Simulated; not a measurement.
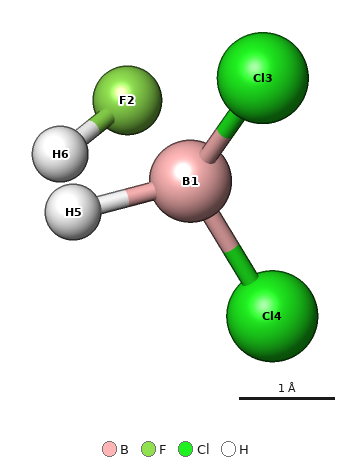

Fig. 1: The input geometry (ball-and-stick view, seen at a tilt; atoms are numbered from 1 in the order of the input). Bond lengths as drawn: B–Cl 1.78 Å, B–H 1.33 Å and F–H 1.17 Å.

Molecular dynamics of BH$_{2}$Cl$_{2}$F (part 1 of 3)

- system: BH$_{2}$Cl$_{2}$F
- method: RKS B3LYP-D4/cc-pVDZ

It belongs to a series of runs on one base structure; here: dynamics from the highest image of the converged band. Figures and captions count atoms from 1; the log counts them from 0 in places.

**What the program printed**
```
Engine: dft, x86_64-unknown-linux-gnu
Functional definition: B3LYP
  parameter a0 = 0.2
  parameter ax = 0.72
  parameter ac = 0.81
  exchange = (1 - a0 - ax)*slater_x + ax*b88_x + a0*exact_x
  correlation = (1 - ac)*vwn_rpa_c + ac*lyp_c
813 factors; integrals over basis functions are off by at most 3.7e-4 eV
mean field evaluation 1: about -28472.4283 eV, gradient 2.2e1 eV
mean field evaluation 2: about -28471.5881 eV, gradient 3.4e1 eV
mean field evaluation 4: about -28473.2928 eV, gradient 5.3e-1 eV
mean field evaluation 8: about -28473.3227 eV, gradient 3.9e-2 eV
mean field -28473.32266853 eV, -1046.3753081572 hartree, gradient 3.2e-5 eV, S^2 0.000000; 0 other end points of the search recorded, 0 dependent functions left out
the calculation of the forces begins
reference -28473.32286858 eV, -1046.3753155088 hartree; 25, 25 occupied and 49, 49 virtual orbitals, 813 factors
md step     0: t =     0.00 fs  T =   300.0 K  F+E_penalty+E_count = -28473.53144052 eV  E_kin = 0.155112 eV  conserved = -28473.37632852 eV  (26 SCF iters)
these checks for a lower state are left out or cut short: starts, cluster_reference, orbital_swaps, neighbouring_geometries, increment
813 factors; integrals over basis functions are off by at most 3.6e-4 eV
mean field evaluation 16: about -28473.2924 eV, gradient 4.3e-1 eV
mean field -28473.32176337 eV, -1046.3752748932 hartree, gradient 1.0e-5 eV, S^2 0.000000; 0 other end points of the search recorded, 0 dependent functions left out
the calculation of the forces begins
reference -28473.32196326 eV, -1046.3752822390 hartree; 25, 25 occupied and 49, 49 virtual orbitals, 813 factors
md step     1: t =     0.50 fs  T =   297.8 K  F+E_penalty+E_count = -28473.53028670 eV  E_kin = 0.153965 eV  conserved = -28473.37632134 eV  (31 SCF iters, 3 dispersion substeps)
[... from here on the SCF iterations and repeated set-up lines of each step are left out, up to the last step ...]
md step     2: t =     1.00 fs  T =   291.3 K  F+E_penalty+E_count = -28473.52692300 eV  E_kin = 0.150621 eV  conserved = -28473.37630185 eV  (31 SCF iters, 3 dispersion substeps)
md step     3: t =     1.50 fs  T =   281.3 K  F+E_penalty+E_count = -28473.52168984 eV  E_kin = 0.145419 eV  conserved = -28473.37627133 eV  (31 SCF iters, 3 dispersion substeps)
md step     4: t =     2.00 fs  T =   268.6 K  F+E_penalty+E_count = -28473.51513395 eV  E_kin = 0.138902 eV  conserved = -28473.37623222 eV  (31 SCF iters, 3 dispersion substeps)
md step     5: t =     2.50 fs  T =   254.8 K  F+E_penalty+E_count = -28473.50792382 eV  E_kin = 0.131737 eV  conserved = -28473.37618659 eV  (31 SCF iters, 3 dispersion substeps)
md step     6: t =     3.00 fs  T =   241.1 K  F+E_penalty+E_count = -28473.50079069 eV  E_kin = 0.124655 eV  conserved = -28473.37613609 eV  (31 SCF iters, 3 dispersion substeps)
md step     7: t =     3.50 fs  T =   229.1 K  F+E_penalty+E_count = -28473.49451574 eV  E_kin = 0.118434 eV  conserved = -28473.37608206 eV  (31 SCF iters, 3 dispersion substeps)
md step     8: t =     4.00 fs  T =   220.3 K  F+E_penalty+E_count = -28473.48992980 eV  E_kin = 0.113904 eV  conserved = -28473.37602577 eV  (31 SCF iters, 3 dispersion substeps)
md step     9: t =     4.50 fs  T =   216.5 K  F+E_penalty+E_count = -28473.48790387 eV  E_kin = 0.111935 eV  conserved = -28473.37596861 eV  (31 SCF iters, 3 dispersion substeps)
md step    10: t =     5.00 fs  T =   219.4 K  F+E_penalty+E_count = -28473.48933115 eV  E_kin = 0.113419 eV  conserved = -28473.37591208 eV  (31 SCF iters, 3 dispersion substeps)
md step    11: t =     5.50 fs  T =   230.6 K  F+E_penalty+E_count = -28473.49510401 eV  E_kin = 0.119246 eV  conserved = -28473.37585829 eV  (31 SCF iters, 3 dispersion substeps)
md step    12: t =     6.00 fs  T =   252.0 K  F+E_penalty+E_count = -28473.50608205 eV  E_kin = 0.130271 eV  conserved = -28473.37581096 eV  (30 SCF iters, 3 dispersion substeps)
md step    13: t =     6.50 fs  T =   284.8 K  F+E_penalty+E_count = -28473.52303947 eV  E_kin = 0.147263 eV  conserved = -28473.37577659 eV  (31 SCF iters, 3 dispersion substeps)
md step    14: t =     7.00 fs  T =   330.4 K  F+E_penalty+E_count = -28473.54657385 eV  E_kin = 0.170807 eV  conserved = -28473.37576652 eV  (31 SCF iters, 3 dispersion substeps)
md step    15: t =     7.50 fs  T =   389.1 K  F+E_penalty+E_count = -28473.57695581 eV  E_kin = 0.201158 eV  conserved = -28473.37579808 eV  (31 SCF iters, 3 dispersion substeps)
md step    16: t =     8.00 fs  T =   460.4 K  F+E_penalty+E_count = -28473.61391640 eV  E_kin = 0.238023 eV  conserved = -28473.37589337 eV  (26 SCF iters, 3 dispersion substeps)
md step    17: t =     8.50 fs  T =   542.2 K  F+E_penalty+E_count = -28473.65639735 eV  E_kin = 0.280325 eV  conserved = -28473.37607252 eV  (30 SCF iters, 3 dispersion substeps)
md step    18: t =     9.00 fs  T =   630.5 K  F+E_penalty+E_count = -28473.70235069 eV  E_kin = 0.326017 eV  conserved = -28473.37633409 eV  (30 SCF iters, 3 dispersion substeps)
md step    19: t =     9.50 fs  T =   720.0 K  F+E_penalty+E_count = -28473.74888579 eV  E_kin = 0.372267 eV  conserved = -28473.37661903 eV  (30 SCF iters, 3 dispersion substeps)
md step    20: t =    10.00 fs  T =   805.2 K  F+E_penalty+E_count = -28473.79312232 eV  E_kin = 0.416337 eV  conserved = -28473.37678564 eV  (30 SCF iters, 3 dispersion substeps)
md step    21: t =    10.50 fs  T =   884.4 K  F+E_penalty+E_count = -28473.83389400 eV  E_kin = 0.457269 eV  conserved = -28473.37662462 eV  (30 SCF iters, 3 dispersion substeps)
md step    22: t =    11.00 fs  T =   965.6 K  F+E_penalty+E_count = -28473.87527816 eV  E_kin = 0.499234 eV  conserved = -28473.37604427 eV  (30 SCF iters, 3 dispersion substeps)
md step    23: t =    11.50 fs  T =  1068.2 K  F+E_penalty+E_count = -28473.92767520 eV  E_kin = 0.552296 eV  conserved = -28473.37537925 eV  (30 SCF iters, 3 dispersion substeps)
md step    24: t =    12.00 fs  T =  1211.5 K  F+E_penalty+E_count = -28474.00166114 eV  E_kin = 0.626402 eV  conserved = -28473.37525897 eV  (30 SCF iters, 3 dispersion substeps)
md step    25: t =    12.50 fs  T =  1398.2 K  F+E_penalty+E_count = -28474.09889775 eV  E_kin = 0.722951 eV  conserved = -28473.37594676 eV  (29 SCF iters, 3 dispersion substeps)
md step    26: t =    13.00 fs  T =  1608.9 K  F+E_penalty+E_count = -28474.20880893 eV  E_kin = 0.831852 eV  conserved = -28473.37695705 eV  (30 SCF iters, 3 dispersion substeps)
md step    27: t =    13.50 fs  T =  1814.6 K  F+E_penalty+E_count = -28474.31581543 eV  E_kin = 0.938237 eV  conserved = -28473.37757794 eV  (30 SCF iters, 3 dispersion substeps)
md step    28: t =    14.00 fs  T =  1996.9 K  F+E_penalty+E_count = -28474.40999428 eV  E_kin = 1.032454 eV  conserved = -28473.37754056 eV  (30 SCF iters, 3 dispersion substeps)
md step    29: t =    14.50 fs  T =  2155.2 K  F+E_penalty+E_count = -28474.49140688 eV  E_kin = 1.114345 eV  conserved = -28473.37706203 eV  (30 SCF iters, 3 dispersion substeps)
md step    30: t =    15.00 fs  T =  2302.1 K  F+E_penalty+E_count = -28474.56679392 eV  E_kin = 1.190264 eV  conserved = -28473.37652955 eV  (30 SCF iters, 3 dispersion substeps)
md step    31: t =    15.50 fs  T =  2451.0 K  F+E_penalty+E_count = -28474.64344985 eV  E_kin = 1.267248 eV  conserved = -28473.37620202 eV  (30 SCF iters, 3 dispersion substeps)
md step    32: t =    16.00 fs  T =  2609.8 K  F+E_penalty+E_count = -28474.72549942 eV  E_kin = 1.349377 eV  conserved = -28473.37612204 eV  (30 SCF iters, 3 dispersion substeps)
md step    33: t =    16.50 fs  T =  2780.8 K  F+E_penalty+E_count = -28474.81407988 eV  E_kin = 1.437766 eV  conserved = -28473.37631341 eV  (30 SCF iters, 3 dispersion substeps)
md step    34: t =    17.00 fs  T =  2960.0 K  F+E_penalty+E_count = -28474.90730621 eV  E_kin = 1.530458 eV  conserved = -28473.37684798 eV  (25 SCF iters, 3 dispersion substeps)
md step    35: t =    17.50 fs  T =  3134.2 K  F+E_penalty+E_count = -28474.99823953 eV  E_kin = 1.620508 eV  conserved = -28473.37773132 eV  (30 SCF iters, 3 dispersion substeps)
md step    36: t =    18.00 fs  T =  3279.1 K  F+E_penalty+E_count = -28475.07406741 eV  E_kin = 1.695413 eV  conserved = -28473.37865459 eV  (30 SCF iters, 3 dispersion substeps)
md step    37: t =    18.50 fs  T =  3370.3 K  F+E_penalty+E_count = -28475.12158045 eV  E_kin = 1.742570 eV  conserved = -28473.37901002 eV  (30 SCF iters, 5 dispersion substeps)
md step    38: t =    19.00 fs  T =  3401.4 K  F+E_penalty+E_count = -28475.13694359 eV  E_kin = 1.758634 eV  conserved = -28473.37830914 eV  (30 SCF iters, 5 dispersion substeps)
md step    39: t =    19.50 fs  T =  3394.8 K  F+E_penalty+E_count = -28475.13219489 eV  E_kin = 1.755271 eV  conserved = -28473.37692421 eV  (30 SCF iters, 5 dispersion substeps)
md step    40: t =    20.00 fs  T =  3389.2 K  F+E_penalty+E_count = -28475.12856268 eV  E_kin = 1.752363 eV  conserved = -28473.37619986 eV  (30 SCF iters, 5 dispersion substeps)
md step    41: t =    20.50 fs  T =  3404.2 K  F+E_penalty+E_count = -28475.13701939 eV  E_kin = 1.760100 eV  conserved = -28473.37691922 eV  (30 SCF iters, 5 dispersion substeps)
md step    42: t =    21.00 fs  T =  3422.1 K  F+E_penalty+E_count = -28475.14751528 eV  E_kin = 1.769350 eV  conserved = -28473.37816517 eV  (30 SCF iters, 5 dispersion substeps)
md step    43: t =    21.50 fs  T =  3409.9 K  F+E_penalty+E_count = -28475.14168786 eV  E_kin = 1.763069 eV  conserved = -28473.37861913 eV  (30 SCF iters, 5 dispersion substeps)
md step    44: t =    22.00 fs  T =  3353.8 K  F+E_penalty+E_count = -28475.11205899 eV  E_kin = 1.734059 eV  conserved = -28473.37799968 eV  (30 SCF iters, 5 dispersion substeps)
md step    45: t =    22.50 fs  T =  3269.6 K  F+E_penalty+E_count = -28475.06735093 eV  E_kin = 1.690501 eV  conserved = -28473.37685036 eV  (30 SCF iters, 5 dispersion substeps)
md step    46: t =    23.00 fs  T =  3189.8 K  F+E_penalty+E_count = -28475.02502452 eV  E_kin = 1.649235 eV  conserved = -28473.37578953 eV  (30 SCF iters, 5 dispersion substeps)
md step    47: t =    23.50 fs  T =  3145.1 K  F+E_penalty+E_count = -28475.00128667 eV  E_kin = 1.626142 eV  conserved = -28473.37514487 eV  (30 SCF iters, 5 dispersion substeps)
md step    48: t =    24.00 fs  T =  3153.7 K  F+E_penalty+E_count = -28475.00559593 eV  E_kin = 1.630610 eV  conserved = -28473.37498558 eV  (30 SCF iters, 5 dispersion substeps)
md step    49: t =    24.50 fs  T =  3220.1 K  F+E_penalty+E_count = -28475.04026003 eV  E_kin = 1.664943 eV  conserved = -28473.37531698 eV  (30 SCF iters, 5 dispersion substeps)
md step    50: t =    25.00 fs  T =  3335.2 K  F+E_penalty+E_count = -28475.10056357 eV  E_kin = 1.724429 eV  conserved = -28473.37613455 eV  (30 SCF iters, 5 dispersion substeps)
md step    51: t =    25.50 fs  T =  3475.2 K  F+E_penalty+E_count = -28475.17410046 eV  E_kin = 1.796822 eV  conserved = -28473.37727840 eV  (25 SCF iters, 5 dispersion substeps)
md step    52: t =    26.00 fs  T =  3607.0 K  F+E_penalty+E_count = -28475.24320134 eV  E_kin = 1.864939 eV  conserved = -28473.37826234 eV  (31 SCF iters, 5 dispersion substeps)
md step    53: t =    26.50 fs  T =  3703.3 K  F+E_penalty+E_count = -28475.29316669 eV  E_kin = 1.914740 eV  conserved = -28473.37842622 eV  (31 SCF iters, 5 dispersion substeps)
md step    54: t =    27.00 fs  T =  3761.1 K  F+E_penalty+E_count = -28475.32217870 eV  E_kin = 1.944651 eV  conserved = -28473.37752811 eV  (30 SCF iters, 5 dispersion substeps)
md step    55: t =    27.50 fs  T =  3805.1 K  F+E_penalty+E_count = -28475.34381025 eV  E_kin = 1.967406 eV  conserved = -28473.37640448 eV  (30 SCF iters, 5 dispersion substeps)
md step    56: t =    28.00 fs  T =  3863.8 K  F+E_penalty+E_count = -28475.37412317 eV  E_kin = 1.997720 eV  conserved = -28473.37640363 eV  (31 SCF iters, 5 dispersion substeps)
md step    57: t =    28.50 fs  T =  3935.9 K  F+E_penalty+E_count = -28475.41264915 eV  E_kin = 2.034998 eV  conserved = -28473.37765151 eV  (31 SCF iters, 5 dispersion substeps)
md step    58: t =    29.00 fs  T =  3987.7 K  F+E_penalty+E_count = -28475.44066823 eV  E_kin = 2.061797 eV  conserved = -28473.37887134 eV  (30 SCF iters, 5 dispersion substeps)
md step    59: t =    29.50 fs  T =  3984.3 K  F+E_penalty+E_count = -28475.43911743 eV  E_kin = 2.060032 eV  conserved = -28473.37908552 eV  (31 SCF iters, 5 dispersion substeps)
md step    60: t =    30.00 fs  T =  3916.6 K  F+E_penalty+E_count = -28475.40343769 eV  E_kin = 2.025047 eV  conserved = -28473.37839034 eV  (30 SCF iters, 5 dispersion substeps)
md step    61: t =    30.50 fs  T =  3802.2 K  F+E_penalty+E_count = -28475.34325017 eV  E_kin = 1.965870 eV  conserved = -28473.37738028 eV  (31 SCF iters, 5 dispersion substeps)
md step    62: t =    31.00 fs  T =  3669.2 K  F+E_penalty+E_count = -28475.27366542 eV  E_kin = 1.897131 eV  conserved = -28473.37653449 eV  (30 SCF iters, 5 dispersion substeps)
md step    63: t =    31.50 fs  T =  3542.0 K  F+E_penalty+E_count = -28475.20742105 eV  E_kin = 1.831369 eV  conserved = -28473.37605216 eV  (31 SCF iters, 5 dispersion substeps)
md step    64: t =    32.00 fs  T =  3434.4 K  F+E_penalty+E_count = -28475.15169802 eV  E_kin = 1.775725 eV  conserved = -28473.37597322 eV  (31 SCF iters, 5 dispersion substeps)
md step    65: t =    32.50 fs  T =  3348.8 K  F+E_penalty+E_count = -28475.10775012 eV  E_kin = 1.731447 eV  conserved = -28473.37630339 eV  (30 SCF iters, 3 dispersion substeps)
md step    66: t =    33.00 fs  T =  3275.6 K  F+E_penalty+E_count = -28475.07059894 eV  E_kin = 1.693625 eV  conserved = -28473.37697432 eV  (30 SCF iters, 3 dispersion substeps)
md step    67: t =    33.50 fs  T =  3195.6 K  F+E_penalty+E_count = -28475.02992652 eV  E_kin = 1.652241 eV  conserved = -28473.37768577 eV  (30 SCF iters, 3 dispersion substeps)
md step    68: t =    34.00 fs  T =  3089.4 K  F+E_penalty+E_count = -28474.97520310 eV  E_kin = 1.597325 eV  conserved = -28473.37787791 eV  (25 SCF iters, 3 dispersion substeps)
md step    69: t =    34.50 fs  T =  2954.2 K  F+E_penalty+E_count = -28474.90451525 eV  E_kin = 1.527446 eV  conserved = -28473.37706921 eV  (31 SCF iters, 3 dispersion substeps)
md step    70: t =    35.00 fs  T =  2815.0 K  F+E_penalty+E_count = -28474.83105716 eV  E_kin = 1.455484 eV  conserved = -28473.37557330 eV  (31 SCF iters, 3 dispersion substeps)
md step    71: t =    35.50 fs  T =  2712.8 K  F+E_penalty+E_count = -28474.77733141 eV  E_kin = 1.402619 eV  conserved = -28473.37471240 eV  (31 SCF iters, 3 dispersion substeps)
md step    72: t =    36.00 fs  T =  2670.1 K  F+E_penalty+E_count = -28474.75593231 eV  E_kin = 1.380543 eV  conserved = -28473.37538884 eV  (31 SCF iters, 3 dispersion substeps)
md step    73: t =    36.50 fs  T =  2669.5 K  F+E_penalty+E_count = -28474.75706225 eV  E_kin = 1.380250 eV  conserved = -28473.37681185 eV  (31 SCF iters, 3 dispersion substeps)
md step    74: t =    37.00 fs  T =  2672.6 K  F+E_penalty+E_count = -28474.75944349 eV  E_kin = 1.381822 eV  conserved = -28473.37762164 eV  (30 SCF iters, 3 dispersion substeps)
md step    75: t =    37.50 fs  T =  2654.6 K  F+E_penalty+E_count = -28474.74995652 eV  E_kin = 1.372546 eV  conserved = -28473.37741016 eV  (30 SCF iters, 3 dispersion substeps)
md step    76: t =    38.00 fs  T =  2619.0 K  F+E_penalty+E_count = -28474.73073435 eV  E_kin = 1.354111 eV  conserved = -28473.37662362 eV  (30 SCF iters, 3 dispersion substeps)
md step    77: t =    38.50 fs  T =  2586.8 K  F+E_penalty+E_count = -28474.71331107 eV  E_kin = 1.337483 eV  conserved = -28473.37582817 eV  (32 SCF iters, 3 dispersion substeps)
md step    78: t =    39.00 fs  T =  2581.1 K  F+E_penalty+E_count = -28474.70987109 eV  E_kin = 1.334519 eV  conserved = -28473.37535227 eV  (32 SCF iters, 3 dispersion substeps)
md step    79: t =    39.50 fs  T =  2615.8 K  F+E_penalty+E_count = -28474.72775959 eV  E_kin = 1.352456 eV  conserved = -28473.37530334 eV  (32 SCF iters, 3 dispersion substeps)
md step    80: t =    40.00 fs  T =  2692.3 K  F+E_penalty+E_count = -28474.76773677 eV  E_kin = 1.392040 eV  conserved = -28473.37569696 eV  (32 SCF iters, 3 dispersion substeps)
md step    81: t =    40.50 fs  T =  2799.1 K  F+E_penalty+E_count = -28474.82372833 eV  E_kin = 1.447243 eV  conserved = -28473.37648511 eV  (32 SCF iters, 3 dispersion substeps)
md step    82: t =    41.00 fs  T =  2912.9 K  F+E_penalty+E_count = -28474.88353875 eV  E_kin = 1.506085 eV  conserved = -28473.37745363 eV  (30 SCF iters, 3 dispersion substeps)
md step    83: t =    41.50 fs  T =  3006.3 K  F+E_penalty+E_count = -28474.93252109 eV  E_kin = 1.554395 eV  conserved = -28473.37812569 eV  (30 SCF iters, 3 dispersion substeps)
md step    84: t =    42.00 fs  T =  3062.4 K  F+E_penalty+E_count = -28474.96129319 eV  E_kin = 1.583371 eV  conserved = -28473.37792192 eV  (31 SCF iters, 3 dispersion substeps)
md step    85: t =    42.50 fs  T =  3089.4 K  F+E_penalty+E_count = -28474.97409533 eV  E_kin = 1.597324 eV  conserved = -28473.37677167 eV  (27 SCF iters, 3 dispersion substeps)
md step    86: t =    43.00 fs  T =  3119.6 K  F+E_penalty+E_count = -28474.98867586 eV  E_kin = 1.612979 eV  conserved = -28473.37569732 eV  (31 SCF iters, 3 dispersion substeps)
md step    87: t =    43.50 fs  T =  3181.3 K  F+E_penalty+E_count = -28475.02085023 eV  E_kin = 1.644860 eV  conserved = -28473.37598992 eV  (31 SCF iters, 3 dispersion substeps)
md step    88: t =    44.00 fs  T =  3266.6 K  F+E_penalty+E_count = -28475.06644121 eV  E_kin = 1.688957 eV  conserved = -28473.37748412 eV  (31 SCF iters, 3 dispersion substeps)
md step    89: t =    44.50 fs  T =  3335.9 K  F+E_penalty+E_count = -28475.10358474 eV  E_kin = 1.724804 eV  conserved = -28473.37878103 eV  (31 SCF iters, 3 dispersion substeps)
md step    90: t =    45.00 fs  T =  3352.7 K  F+E_penalty+E_count = -28475.11247949 eV  E_kin = 1.733460 eV  conserved = -28473.37901944 eV  (30 SCF iters, 3 dispersion substeps)
md step    91: t =    45.50 fs  T =  3308.0 K  F+E_penalty+E_count = -28475.08874558 eV  E_kin = 1.710354 eV  conserved = -28473.37839147 eV  (30 SCF iters, 3 dispersion substeps)
md step    92: t =    46.00 fs  T =  3218.7 K  F+E_penalty+E_count = -28475.04166309 eV  E_kin = 1.664196 eV  conserved = -28473.37746681 eV  (29 SCF iters, 3 dispersion substeps)
```

Run time: the B3LYP-D4/cc-pVDZ dynamics run behind this (6 atoms in its input) took 4.9 min on one thread of Intel Xeon 6975P-C (Granite Rapids), with a peak memory of 0.18 GiB. Command: `dft run input.yaml --threads 1 --pin off --max-ram 2048MiB --backend cpu --events-out ev --progress --plain --runs-dir out`. The host was shared, and the program was a development build.
